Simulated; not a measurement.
# FH5O3SZr: the cost of one run

All numbers below are computed with an electronic-structure code (RKS B3LYP-D4/def2-SVP).

## Step 1: Starting point

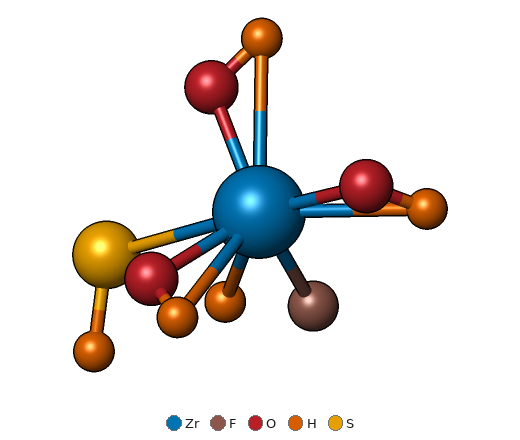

Start, viewed from a free direction; zirconium blue, fluorine brown, oxygen red, hydrogen orange, sulfur amber.

Coordinates:

```xyz
11

Zr    0.0000    0.0000    0.0000
F     0.0000    0.0000    2.3300
O     1.9520    0.0000   -0.6893
H     2.2684   -0.9521   -0.8060
O    -0.9750    1.6891   -0.6893
H    -1.9328    1.4584   -0.9117
O    -0.9750   -1.6891   -0.6893
H    -1.4296   -2.1548    0.0831
S     1.4947    2.2541    0.8987
H     2.5716    1.8192    1.6804
H     0.7220    1.0888    2.1468
```

## Step 2: A restrained relaxation towards end A

Springs on the bonds that form and break draw the guess towards this end; the thresholds are loose.

input.yaml reads:

```yaml
crystal:
  periodic: [false, false, false]
  atoms:
    - { symbol: Zr, position_ang: [0.0, 0.0, 0.0] }
    - { symbol: F, position_ang: [0.0, 0.0, 2.33] }
    - { symbol: O, position_ang: [1.952, 0.0, -0.6893] }
    - { symbol: H, position_ang: [2.2684, -0.9521, -0.806] }
    - { symbol: O, position_ang: [-0.975, 1.6891, -0.6893] }
    - { symbol: H, position_ang: [-1.9328, 1.4584, -0.9117] }
    - { symbol: O, position_ang: [-0.975, -1.6891, -0.6893] }
    - { symbol: H, position_ang: [-1.4296, -2.1548, 0.0831] }
    - { symbol: S, position_ang: [1.4947, 2.2541, 0.8987] }
    - { symbol: H, position_ang: [2.5716, 1.8192, 1.6804] }
    - { symbol: H, position_ang: [0.722, 1.0888, 2.1468] }
basis:
  gaussian: { orbitals: def2-SVP }
hamiltonian:
  xc: b3lyp
  dispersion: d4
relax:
  f_tol: 0.15
  max_steps: 25
  restrain:
    - { distance: [0, 8], at: 3.75, k: 30.0 }
    - { distance: [10, 1], at: 2.12, k: 30.0 }
    - { distance: [0, 1], at: 1.98, k: 30.0 }
    - { distance: [10, 8], at: 1.4, k: 30.0 }
```

On the command line:

```sh
dft run input.yaml --threads 4 --pin off --max-ram 5120MiB --backend cpu --events-out ev --progress --plain --runs-dir out
```

Q: Estimate wall time and peak memory on 4 threads of Arm Neoverse V2, shared host.

About 32 s, with a peak of 0.34 GiB.
